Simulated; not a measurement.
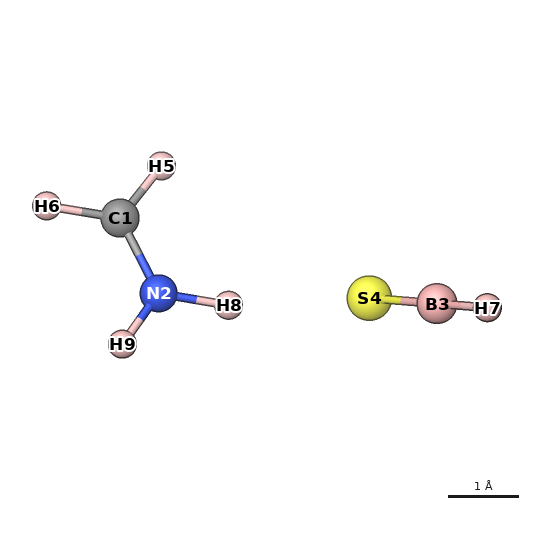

State: charge +1, singlet. The computed structure is the end point of a PBE0-D4/def2-TZVP optimisation. No frequency run is at hand to confirm it as a minimum.

Which hydrogen bonds does the structure hold? Count O, N, F, S and Cl donors.

```csv
D–H···A,D–H (Å),H···A (Å),angle (°),kind
N2–H8···S4,1.04,2.24,161,intermolecular
```

Timing: the PBE0-D4/def2-TZVP run behind this (9 atoms in its input) needed 46 s of wall time on 2 threads of Arm Neoverse V1. The host was shared, and the program was a development build.
